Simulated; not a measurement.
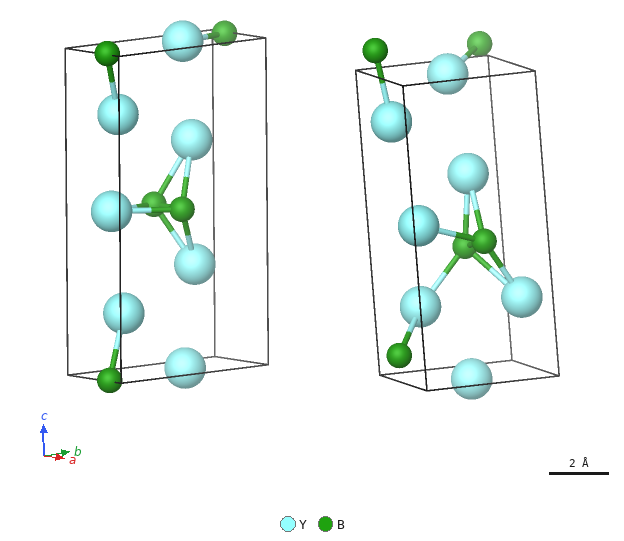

Two geometries of a crystal of Y3B2 (a generated structure, set up in P1) (coarse preliminary run), drawn at one scale. One is the start of a relaxation, the other its converged end. Style: ball-and-stick. Shown: the cell of the calculation, from a free direction.

The calculation used DFT PBE, scalar-relativistic, plane waves, PAW. Settings: plane-wave cutoff 420 eV; k-point mesh 6 × 4 × 2; occupations gaussian; smearing width 0.2 eV; no spin polarisation; cell and atoms relaxed; force threshold 0.025 eV/Å; at most 60 steps.

### Which of the two is the end point?

The right one is the relaxed one. The atom that moves furthest relative to the cell is a Y atom (1.64 Å in a general direction near [3 1 0]). Largest moves by element: Y 1.64 Å, B 1.35 Å. Cell: a 3.102 → 3.273 Å (+5.5 %), b 6.408 → 6.407 Å (0.0 %), c 11.305 → 10.542 Å (−6.7 %), α 88.2° → 90.9°, β 90.7° → 98.9°, γ 91.5° → 104.9°. Volume −6.1 %. Some distances before and after: B–Y 5.590 → 2.850 Å, B–Y 4.651 → 2.725 Å, Y–Y 5.119 → 3.563 Å, B–Y 4.137 → 2.630 Å. New bonds form: B–Y (4.11 → 2.86 Å), B–Y (4.14 → 2.63 Å), B–Y (4.65 → 2.73 Å), B–Y (5.59 → 2.85 Å). Bonds break: B–Y (2.52 → 3.47 Å). Bond angles that change, for instance: Y–B–Y 122.3° → 83.1°, Y–B–B 110.7° → 73.5°, Y–B–B 107.2° → 144.0°. The space group stays P1 (No. 1). Over 16 accepted moves (19 points after the start) the energy falls by 4.664 eV per cell of the calculation. The largest force component goes from 4.1 to 0.009 eV/Å. The pressure goes from 3.52 to −0.01 GPa. The line search rejected the trial step at point 14 of the run. At 2 points the geometry stayed and the basis and grid were re-selected for the new cell (energy shift of 12.6 meV per cell of the calculation at most each time). Cost: 7.9 min on 1 thread of Arm Neoverse V2, with other jobs on the host, peak memory 0.53 GiB.
